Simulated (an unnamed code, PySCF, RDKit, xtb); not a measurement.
# CH7N2OSc: ranking a sample of isomers, part 2 of 2

A sample of isomers of CH7N2OSc is drawn. Aim: find which of them has the lowest free energy at 298.15 K, then its properties. The sample is small against all isomers, and the most stable one of this formula need not be in it. One structure proposed beforehand is put among the starts (marked given), to see whether the search confirms or beats it.

xtb, the unnamed code and PySCF; isolated molecules. The steps go on from the part before.

## Step 11: c187 at CCSD(T)/def2-SVP

The input, input.yaml:

```yaml
crystal:
  periodic: [false, false, false]
  atoms:
    - {symbol: C, position_ang: [-2.176023, 0.075443, -0.131342]}
    - {symbol: "N", position_ang: [1.915208, 1.282261, 0.313276]}
    - {symbol: N, position_ang: [0.409603, -1.555410, -0.715542]}
    - {symbol: O, position_ang: [-1.368426, 0.524368, 0.654346]}
    - {symbol: Sc, position_ang: [0.743126, -0.234353, 0.752111]}
    - {symbol: H, position_ang: [-3.218600, 0.459173, -0.134091]}
    - {symbol: H, position_ang: [0.841158, -0.929893, 2.478317]}
    - {symbol: H, position_ang: [-1.859690, -0.720439, -0.841408]}
    - {symbol: H, position_ang: [2.284266, 1.570539, -0.590447]}
    - {symbol: H, position_ang: [2.351189, 1.875908, 1.018674]}
    - {symbol: H, position_ang: [0.744863, -1.507388, -1.676428]}
    - {symbol: H, position_ang: [0.216297, -2.539023, -0.522932]}
basis:
  gaussian: {orbitals: def2-SVP}
correlation: {method: ccsd_t, frozen_orbitals: {O: 1, Sc: 5, "N": 1, C: 1, H: 0}}
```

The run is started by

```sh
dft run input.yaml --threads 2 --pin off --max-ram 5220MiB --events-out events.jsonl --progress --plain --runs-dir runs
```

What it wrote, cut to the lines that bear on the results:

```text
Warning: RAYON_NUM_THREADS=2 ignored (pool sized by the plan → 2); use --threads N
Functional definition: HF
  name "HF"
[...]
1272 factors; integrals over basis functions are off by at most 1.2e-3 eV
[...]
mean field -26810.14326615 eV, -985.2545924633 hartree, gradient 1.3e-6 eV, S^2 0.000000; 0 other end points of the search recorded, 0 dependent functions left out
9 core orbitals not correlated: weight in the atoms' cores, before any rotation towards them, 1.000 or more for the frozen orbitals, at most 0.000 for the correlated occupied ones
reference -26810.14326615 eV, -985.2545924633 hartree; 19, 19 occupied and 94, 94 virtual orbitals, 1272 factors
second order -24.19982619 eV of doubles, -0.00000000 eV of singles
cycle   1  -24.84666097 eV  change   -6.5e-1 eV  update   1.3e-1
[...]
cycle  12  -25.67221865 eV  change   -1.2e-5 eV  update   1.1e-5
perturbative correction -0.73413261 eV, -0.0269788759 hartree
Total energy: -26836.54961742 eV, -986.2250079734 hartree
```

It took 28 s on 2 threads of Arm Neoverse V2, shared host; peak memory 0.79 GiB.

## Step 12: Free energies and the winner

Energies in kcal/mol from c953b; G adds the thermal terms to the CCSD(T)/def2-SVP + MP2/def2-TZVPP - MP2/def2-SVP energy.

| label | SMILES | spin | PBE0-D4/def2-SVP | HF/def2-SVP | MP2/def2-SVP | CCSD(T)/def2-SVP + MP2/def2-TZVPP - MP2/def2-SVP | G | share at equilibrium | T1 |
| --- | --- | --- | --- | --- | --- | --- | --- | --- | --- |
| c953b | C[O][Sc]([NH2])[NH2] | singlet | 0.0 | 0.0 | 0.0 | 0.0 | 0.0 | 100.0 % | 0.014 |
| c106 | [H][H][Sc]1([NH2])([NH2])[CH][O]1 ‡ | singlet | 55.8 | 59.2 | 54.8 | 51.1 | 42.6 | < 0.1 % | 0.017 |
| c187 | [CH2][O][ScH]([NH2])[NH2] ‡ | singlet | 51.9 | 45.9 | 49.6 | 49.7 | 45.5 | < 0.1 % | 0.016 |

‡ marks the bonded skeleton alone, with all bonds drawn single: no Lewis structure was assigned that passes a check against the bond lengths.

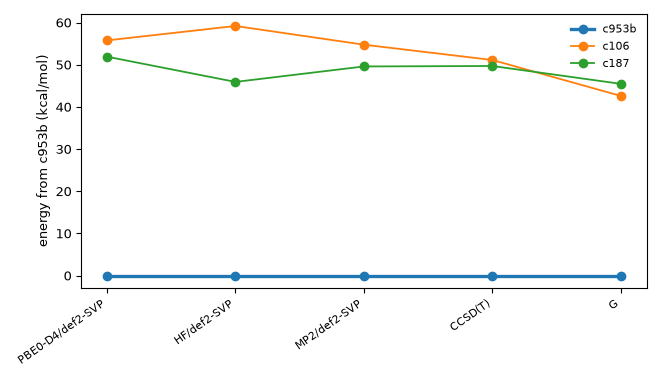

The finalists at each level, measured from c953b.

Lowest found: c953b, `C[O][Sc]([NH2])[NH2]`, a singlet. Bond lengths: C1–O4 1.376 Å, N2–Sc5 1.980 Å, N3–Sc5 1.980 Å, O4–Sc5 1.867 Å, C1–H6 1.108 Å, C1–H7 1.108 Å, C1–H8 1.108 Å, N2–H9 1.018 Å, N2–H10 1.019 Å, N3–H11 1.019 Å, N3–H12 1.018 Å. Some angles: C1–O4–Sc5 179.1°, N2–Sc5–N3 118.6°, N2–Sc5–O4 120.8°, N3–Sc5–O4 120.7°, O4–C1–H6 112.1°, O4–C1–H7 111.9°, O4–C1–H8 111.8°, Sc5–N2–H9 127.5°, Sc5–N2–H10 125.9°, Sc5–N3–H11 125.8°.

```xyz
12

C    -0.5640   -0.6543    1.6558
N     2.0079   -1.3176   -2.0690
N     0.0705    1.4660   -2.3634
O    -0.0542   -0.4076    0.4023
Sc    0.6544   -0.0963   -1.2967
H    -0.1662   -1.5930    2.0895
H    -1.6677   -0.7471    1.6415
H    -0.3202    0.1589    2.3673
H     2.4024   -2.1538   -1.6428
H     2.4454   -1.2220   -2.9843
H     0.4051    1.7099   -3.2945
H    -0.6103    2.1764   -2.1022
```

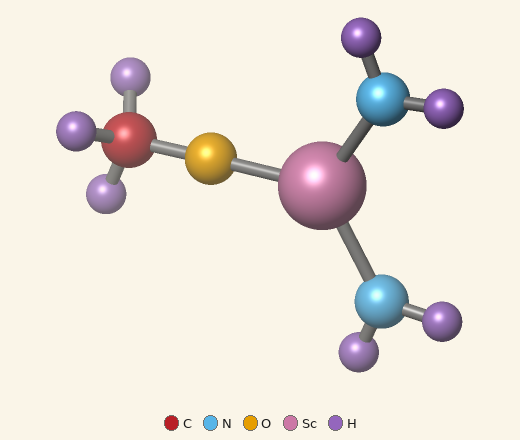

The lowest structure found, seen from a chosen angle (carbon red, nitrogen blue, oxygen amber, scandium pink, hydrogen purple).

## Step 13: Density, orbitals and dipole (PBE0/def2-SVPD)

The input, input.yaml:

```yaml
crystal:
  periodic: [false, false, false]
  atoms:
    - {symbol: C, position_ang: [-0.563979, -0.654345, 1.655847]}
    - {symbol: N, position_ang: [2.007919, -1.317566, -2.068982]}
    - {symbol: "N", position_ang: [0.070489, 1.465986, -2.363370]}
    - {symbol: O, position_ang: [-0.054212, -0.407649, 0.402284]}
    - {symbol: Sc, position_ang: [0.654398, -0.096319, -1.296739]}
    - {symbol: H, position_ang: [-0.166187, -1.592998, 2.089522]}
    - {symbol: H, position_ang: [-1.667695, -0.747149, 1.641453]}
    - {symbol: H, position_ang: [-0.320190, 0.158881, 2.367326]}
    - {symbol: H, position_ang: [2.402443, -2.153768, -1.642801]}
    - {symbol: H, position_ang: [2.445383, -1.221963, -2.984347]}
    - {symbol: H, position_ang: [0.405115, 1.709879, -3.294502]}
    - {symbol: H, position_ang: [-0.610300, 2.176395, -2.102199]}
basis:
  gaussian:
    orbitals: def2-SVPD
output: {forces: true, orbitals: {seedname: orbitals}}
hamiltonian:
  xc: pbe0
```

The run is started by

```sh
dft run input.yaml --threads 2 --pin off --max-ram 5220MiB --events-out events.jsonl --progress --plain --runs-dir runs
```

What it wrote, cut to the lines that bear on the results:

```text
Warning: RAYON_NUM_THREADS=2 ignored (pool sized by the plan → 2); use --threads N
[... 2 set-up lines as earlier in the session ...]
[...]
1734 factors; integrals over basis functions are off by at most 1.1e-3 eV
[...]
mean field -26862.78153915 eV, -987.1890133166 hartree, gradient 2.1e-5 eV, S^2 0.000000; 0 other end points of the search recorded, 0 dependent functions left out
[...]
reference -26862.78159382 eV, -987.1890153255 hartree; 28, 28 occupied and 145, 145 virtual orbitals, 1734 factors
Total energy: -26862.78159382 eV, -987.1890153255 hartree
Atom 0 at    -0.563979    -0.654345     1.655847 Å, force    -0.130138    -0.061195     0.317474 eV/Å
Atom 1 at     2.007919    -1.317566    -2.068982 Å, force     0.280477    -0.259526    -0.154045 eV/Å
Atom 2 at     0.070489     1.465986    -2.363370 Å, force    -0.126666     0.326688    -0.216278 eV/Å
Atom 3 at    -0.054212    -0.407649     0.402284 Å, force    -0.055810    -0.031986     0.141593 eV/Å
Atom 4 at     0.654398    -0.096319    -1.296739 Å, force    -0.010174    -0.000832     0.022042 eV/Å
Atom 5 at    -0.166187    -1.592998     2.089522 Å, force     0.005221     0.053975    -0.076806 eV/Å
Atom 6 at    -1.667695    -0.747149     1.641453 Å, force     0.071354     0.016585    -0.054711 eV/Å
Atom 7 at    -0.320190     0.158881     2.367326 Å, force     0.010416    -0.024420    -0.087065 eV/Å
Atom 8 at     2.402443    -2.153768    -1.642801 Å, force    -0.041678     0.080926    -0.033970 eV/Å
Atom 9 at     2.445383    -1.221963    -2.984347 Å, force    -0.040717    -0.003660     0.078402 eV/Å
Atom 10 at     0.405115     1.709879    -3.294502 Å, force    -0.025635    -0.025577     0.080556 eV/Å
Atom 11 at    -0.610300     2.176395    -2.102199 Å, force     0.063352    -0.070980    -0.017192 eV/Å
Dipole moment:     0.013331     0.002465    -0.029764 e Å
```

Run time: 6.6 s. Hardware: 2 threads of Arm Neoverse V2, shared host; peak memory 0.51 GiB.

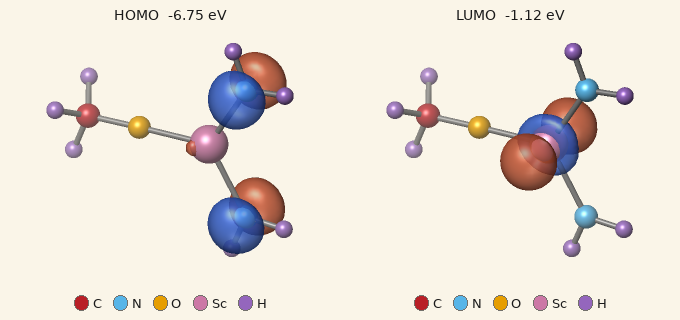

Frontier orbitals of this run, surfaces at ±0.2 Å^-3/2.

## Step 14: Electronic excitations (TD-PBE0/def2-SVPD)

An in-house driver calls PySCF's response routines at TD-PBE0/def2-SVPD; it has no typed input.

What it wrote:

```text
coarse grid: 45344 points
cycle   1  E = -986.4727285048  dE =  5.816e-01  |g| = 1.644e+00  |ddm| = 4.525e+00
cycle   2  E = -986.2481413360  dE =  2.246e-01  |g| = 1.903e+00  |ddm| = 5.411e+00
cycle   3  E = -987.1365696929  dE = -8.884e-01  |g| = 4.878e-01  |ddm| = 3.649e+00
cycle   4  E = -987.1577492186  dE = -2.118e-02  |g| = 3.901e-01  |ddm| = 8.723e-01
cycle   5  E = -987.1881849773  dE = -3.044e-02  |g| = 6.010e-02  |ddm| = 2.769e-01
cycle   6  E = -987.1890262894  dE = -8.413e-04  |g| = 1.175e-02  |ddm| = 6.015e-02
cycle   7  E = -987.1890598380  dE = -3.355e-05  |g| = 2.445e-03  |ddm| = 1.376e-02
cycle   8  E = -987.1890605918  dE = -7.538e-07  |g| = 1.766e-03  |ddm| = 4.069e-03
final grid: 95048 points
cycle   9  E = -987.1890741081  dE =  1.288e-06  |g| = 3.034e-03  |ddm| = 5.062e-03
cycle  10  E = -987.1890696708  dE =  4.437e-06  |g| = 5.379e-03  |ddm| = 5.972e-03
cycle  11  E = -987.1890761626  dE = -6.492e-06  |g| = 2.885e-04  |ddm| = 3.930e-03
cycle  12  E = -987.1890761820  dE = -1.937e-08  |g| = 1.532e-05  |ddm| = 3.000e-04
cycle  13  E = -987.1890761820  dE = -1.683e-11  |g| = 1.516e-05  |ddm| = 3.506e-05
converged SCF energy = -987.1890761820

Static polarisability (au): isotropic 72.426, principal 56.720 75.671 84.887

Singlet excitations
state   eV       nm        f      main configurations
  1   4.2401    292.4   0.00056   H-1->L 0.96
  2   4.2603    291.0   0.06722   H->L 0.96
  3   5.1014    243.0   0.00135   H-2->L 0.97
  4   5.2417    236.5   0.00667   H-3->L 0.96
  5   5.7063    217.3   0.01263   H->L+2 0.68, H->L+7 0.18, H->L+1 0.12
  6   5.7636    215.1   0.00020   H->L+3 0.58, H-1->L+3 0.19, H-1->L+5 0.10
  7   5.7642    215.1   0.00002   H-1->L+2 0.71, H-1->L+7 0.21
  8   5.7802    214.5   0.00115   H-1->L+3 0.48, H->L+5 0.18, H->L+3 0.17

Triplet excitations (Tamm-Dancoff, eV): 4.0382 4.0936 5.0401
```

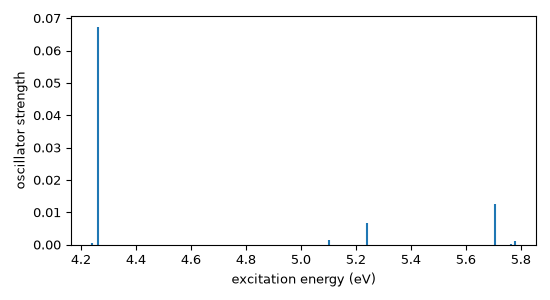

Vertical excitations as sticks.

The roots found:

| excited state | energy (eV) | strength |
| --- | --- | --- |
| 1 | 4.240 | 0.0006 |
| 2 | 4.260 | 0.0672 |
| 3 | 5.101 | 0.0014 |
| 4 | 5.242 | 0.0067 |
| 5 | 5.706 | 0.0126 |
| 6 | 5.764 | 0.0002 |
| 7 | 5.764 | 0.0000 |
| 8 | 5.780 | 0.0011 |

## Step 15: NMR shieldings (GIAO PBE0/pcSseg-1)

An in-house driver calls PySCF's response routines at GIAO PBE0/pcSseg-1; it has no typed input.

What it wrote:

```text
coarse grid: 45344 points
cycle   1  E = -986.6388061974  dE =  5.621e-01  |g| = 1.749e+00  |ddm| = 3.584e+00
cycle   2  E = -986.5164482836  dE =  1.224e-01  |g| = 1.927e+00  |ddm| = 3.138e+00
cycle   3  E = -987.2803046325  dE = -7.639e-01  |g| = 4.437e-01  |ddm| = 2.124e+00
cycle   4  E = -987.2946599764  dE = -1.436e-02  |g| = 3.657e-01  |ddm| = 4.275e-01
cycle   5  E = -987.3180906879  dE = -2.343e-02  |g| = 6.736e-02  |ddm| = 2.162e-01
cycle   6  E = -987.3190209274  dE = -9.302e-04  |g| = 1.889e-02  |ddm| = 5.107e-02
cycle   7  E = -987.3190918144  dE = -7.089e-05  |g| = 7.329e-03  |ddm| = 1.463e-02
cycle   8  E = -987.3191034326  dE = -1.162e-05  |g| = 7.863e-04  |ddm| = 4.566e-03
cycle   9  E = -987.3191036074  dE = -1.748e-07  |g| = 2.330e-04  |ddm| = 7.870e-04
final grid: 95048 points
cycle  10  E = -987.3191258469  dE = -1.524e-08  |g| = 3.462e-04  |ddm| = 6.556e-04
cycle  11  E = -987.3191257773  dE =  6.959e-08  |g| = 6.621e-04  |ddm| = 6.273e-04
cycle  12  E = -987.3191258748  dE = -9.749e-08  |g| = 3.467e-05  |ddm| = 4.025e-04
cycle  13  E = -987.3191258750  dE = -2.149e-10  |g| = 1.454e-05  |ddm| = 3.091e-05
converged SCF energy = -987.3191258750

GIAO shielding tensors (ppm)
atom      isotropic    diamagn.    paramagn.     s11        s22        s33       span
  0 C      123.424     239.374    -115.950     92.373     95.514    182.385     90.012
  1 N      127.546     320.010    -192.463    -75.706    190.007    268.339    344.045
  2 N      127.370     319.895    -192.525    -76.521    190.514    268.116    344.637
  3 O      156.562     403.043    -246.482     43.067     99.273    327.345    284.277
  4 Sc     417.606    1512.642   -1095.036     28.023    515.967    708.827    680.804
  5 H       27.111      27.505      -0.394     23.851     25.418     32.063      8.212
  6 H       27.218      27.824      -0.606     24.085     25.311     32.259      8.174
  7 H       27.228      27.954      -0.726     24.121     25.290     32.273      8.152
  8 H       27.841      31.220      -3.379     24.484     26.594     32.445      7.961
  9 H       27.551      30.351      -2.800     24.470     27.230     30.953      6.482
 10 H       27.537      30.511      -2.974     24.451     27.244     30.915      6.464
 11 H       27.827      31.684      -3.858     24.461     26.534     32.485      8.024
```

Isotropic shieldings (absolute, not shifts):

| atoms | shielding (ppm) |
| --- | --- |
| C1 | 123.4 |
| N2 | 127.5 |
| N3 | 127.4 |
| O4 | 156.6 |
| Sc5 | 417.6 |
| H6 | 27.11 |
| H7 | 27.22 |
| H8 | 27.23 |
| H9 | 27.84 |
| H10 | 27.55 |
| H11 | 27.54 |
| H12 | 27.83 |

## Step 16: The cation at the same geometry (PBE0/def2-SVPD)

Changes to input.yaml since step 13:

```diff
@@ -4,3 +4,3 @@
     - {symbol: C, position_ang: [-0.563979, -0.654345, 1.655847]}
-    - {symbol: N, position_ang: [2.007919, -1.317566, -2.068982]}
+    - {symbol: "N", position_ang: [2.007919, -1.317566, -2.068982]}
     - {symbol: "N", position_ang: [0.070489, 1.465986, -2.363370]}
@@ -16,6 +16,5 @@
 basis:
-  gaussian:
-    orbitals: def2-SVPD
-output: {forces: true, orbitals: {seedname: orbitals}}
-hamiltonian:
-  xc: pbe0
+  gaussian: {orbitals: def2-SVPD}
+total_charge: 1
+magnetization: {spin_polarized: true, initial_magnetization: 1}
+hamiltonian: {xc: pbe0}
```

The run is started by

```sh
dft run input.yaml --threads 2 --pin off --max-ram 5220MiB --events-out events.jsonl --progress --plain --runs-dir runs
```

What it wrote:

```text
Warning: RAYON_NUM_THREADS=2 ignored (pool sized by the plan → 2); use --threads N
[... 2 set-up lines as earlier in the session ...]
  parameter a = 0.25
  parameter kappa = 0.804
  parameter beta = 0.06672455060314922
  exchange = (1 - a)*pbe_x(kappa = kappa, mu = beta*pi^2/3) + a*exact_x
  correlation = pbe_c(beta = beta)
1647 factors; their error is unknown
mean field evaluation 1: about -26830.9912 eV, gradient 7.5e1 eV
mean field evaluation 2: about -26590.8339 eV, gradient 2.3e2 eV
mean field evaluation 4: about -26844.1892 eV, gradient 4.4e1 eV
mean field evaluation 8: about -26854.0924 eV, gradient 1.0e0 eV
mean field evaluation 16: about -26854.1837 eV, gradient 4.4e-2 eV
mean field evaluation 32: about -26854.1837 eV, gradient 3.1e-5 eV
mean field evaluation 64: about -26853.3846 eV, gradient 4.9e0 eV
mean field -26854.18367266 eV, -986.8730475509 hartree, gradient 7.2e-6 eV, S^2 0.780799; 6 other end points of the search recorded, 0 dependent functions left out
reference -26854.18372466 eV, -986.8730494619 hartree; 28, 27 occupied and 145, 146 virtual orbitals, 1647 factors
Total energy: -26854.18372466 eV, -986.8730494619 hartree
```

Run time: 32 s. Hardware: 2 threads of Arm Neoverse V2, shared host; peak memory 0.66 GiB.

Difference from the parent: 8.60 eV.

## Step 17: The anion at the same geometry (PBE0/def2-SVPD)

The input, input.yaml:

```yaml
crystal:
  periodic: [false, false, false]
  atoms:
    - symbol: C
      position_ang: [-0.563979, -0.654345, 1.655847]
    - symbol: N
      position_ang: [2.007919, -1.317566, -2.068982]
    - symbol: "N"
      position_ang: [0.070489, 1.465986, -2.363370]
    - symbol: O
      position_ang: [-0.054212, -0.407649, 0.402284]
    - symbol: Sc
      position_ang: [0.654398, -0.096319, -1.296739]
    - symbol: H
      position_ang: [-0.166187, -1.592998, 2.089522]
    - symbol: H
      position_ang: [-1.667695, -0.747149, 1.641453]
    - symbol: H
      position_ang: [-0.320190, 0.158881, 2.367326]
    - symbol: H
      position_ang: [2.402443, -2.153768, -1.642801]
    - symbol: H
      position_ang: [2.445383, -1.221963, -2.984347]
    - symbol: H
      position_ang: [0.405115, 1.709879, -3.294502]
    - symbol: H
      position_ang: [-0.610300, 2.176395, -2.102199]
basis:
  gaussian:
    orbitals: def2-SVPD
total_charge: -1
magnetization:
  spin_polarized: true
  initial_magnetization: 1
hamiltonian:
  xc: {name: PBE0}
scf:
  lower_state_search: off
```

The run is started by

```sh
dft run input.yaml --threads 2 --pin off --max-ram 5220MiB --events-out events.jsonl --progress --plain --runs-dir runs
```

What it wrote, cut to the lines that bear on the results:

```text
Warning: RAYON_NUM_THREADS=2 ignored (pool sized by the plan → 2); use --threads N
[... 2 set-up lines as earlier in the session ...]
[...]
1647 factors; their error is unknown
[...]
mean field -26862.63028864 eV, -987.1834549628 hartree, gradient 3.3e-6 eV, S^2 0.751974; 0 other end points of the search recorded, 0 dependent functions left out
reference -26862.63034894 eV, -987.1834571788 hartree; 29, 28 occupied and 144, 145 virtual orbitals, 1647 factors
Total energy: -26862.63034894 eV, -987.1834571788 hartree
Checks for a lower state left out: stability, starts, cluster_reference, orbital_swaps, neighbouring_geometries, increment
```

It took 7.2 s on 2 threads of Arm Neoverse V2, shared host; peak memory 0.55 GiB.

Parent less the species with the added electron: -0.15 eV. The extra electron isn't bound at this geometry, so the number measures the basis, not the molecule.

## Step 18: The triplet at the same geometry (PBE0/def2-SVPD)

The input, input.yaml:

```yaml
crystal:
  periodic: [false, false, false]
  atoms:
    - {symbol: C, position_ang: [-0.563979, -0.654345, 1.655847]}
    - {symbol: N, position_ang: [2.007919, -1.317566, -2.068982]}
    - {symbol: "N", position_ang: [0.070489, 1.465986, -2.363370]}
    - {symbol: O, position_ang: [-0.054212, -0.407649, 0.402284]}
    - {symbol: Sc, position_ang: [0.654398, -0.096319, -1.296739]}
    - {symbol: H, position_ang: [-0.166187, -1.592998, 2.089522]}
    - {symbol: H, position_ang: [-1.667695, -0.747149, 1.641453]}
    - {symbol: H, position_ang: [-0.320190, 0.158881, 2.367326]}
    - {symbol: H, position_ang: [2.402443, -2.153768, -1.642801]}
    - {symbol: H, position_ang: [2.445383, -1.221963, -2.984347]}
    - {symbol: H, position_ang: [0.405115, 1.709879, -3.294502]}
    - {symbol: H, position_ang: [-0.610300, 2.176395, -2.102199]}
basis:
  gaussian: {orbitals: def2-SVPD}
magnetization: {spin_polarized: true, initial_magnetization: 2}
hamiltonian: {xc: {name: PBE0}}
```

The run is started by

```sh
dft run input.yaml --threads 2 --pin off --max-ram 5220MiB --events-out events.jsonl --progress --plain --runs-dir runs
```

What it wrote, cut to the lines that bear on the results:

```text
Warning: RAYON_NUM_THREADS=2 ignored (pool sized by the plan → 2); use --threads N
[... 7 set-up lines as earlier in the session ...]
1647 factors; their error is unknown
mean field evaluation 1: about -26846.2727 eV, gradient 5.5e1 eV
mean field evaluation 2: about -26802.9349 eV, gradient 1.1e2 eV
mean field evaluation 4: about -26858.6526 eV, gradient 3.4e0 eV
mean field evaluation 8: about -26858.7307 eV, gradient 1.9e-1 eV
mean field evaluation 16: about -26858.8130 eV, gradient 7.3e-3 eV
mean field evaluation 32: about -26853.7891 eV, gradient 2.6e1 eV
mean field evaluation 64: about -26858.5370 eV, gradient 1.5e0 eV
mean field -26858.81302715 eV, -987.0431731904 hartree, gradient 4.7e-5 eV, S^2 2.012419; 8 other end points of the search recorded, 0 dependent functions left out
reference -26858.81310553 eV, -987.0431760707 hartree; 29, 27 occupied and 144, 146 virtual orbitals, 1647 factors
Total energy: -26858.81310553 eV, -987.0431760707 hartree
```

Run time: 33 s. Hardware: 2 threads of Arm Neoverse V2, shared host; peak memory 0.68 GiB.

It lies 3.97 eV above the singlet.

## Step 19: Outcome

What follows sums up all 2 parts.

```
                                           quantity                                                                    value
                             lowest structure found                                            C[O][Sc]([NH2])[NH2], singlet
                                      next finalist  [H][H][Sc]1([NH2])([NH2])[CH][O]1 ‡, singlet, 42.6 kcal/mol higher in G
          share at equilibrium, among the finalists                                                                  100.0 %
                                             funnel   10 starts, 5 minima at GFN2-xTB, 7 screening runs, 3 relaxed, 3 ranked
                     dipole moment (PBE0/def2-SVPD)                                                                   0.16 D
                       HOMO energy (PBE0/def2-SVPD)                                                                 -6.75 eV
                       LUMO energy (PBE0/def2-SVPD)                                                                 -1.12 eV
                     HOMO–LUMO gap (PBE0/def2-SVPD)                                                                  5.63 eV
              lowest excitation (TD-PBE0/def2-SVPD)                                                      4.24 eV (f = 0.001)
lowest triplet excitation, same level, Tamm-Dancoff                                                                  4.04 eV
                         vertical ionisation energy                                                                  8.60 eV
                         vertical electron affinity                       -0.15 eV (unbound: the value depends on the basis)
                      vertical triplet less singlet                                                                 +3.97 eV
```

The search ends on `C[O][Sc]([NH2])[NH2]`. The margin of 42.6 kcal/mol over the next finalist is beyond the usual error of the last level; it says nothing of structures that weren't ranked. PBE0-D4/def2-SVP, HF/def2-SVP and MP2/def2-SVP already put its bonding pattern lowest among the structures in one piece. The structure proposed beforehand is the winner. The search is not exhaustive (a finite list of starts, one conformer a finalist), so a lower isomer can't be ruled out. Only 1 drawn pattern was tried, so whole families of isomers are missing, and the result ranks this sample alone. The lowest isomer need not be the one that is made and kept in a bottle, which depends on barriers.

‡ marks the bonded skeleton alone, with all bonds drawn single: no Lewis structure was assigned that passes a check against the bond lengths.
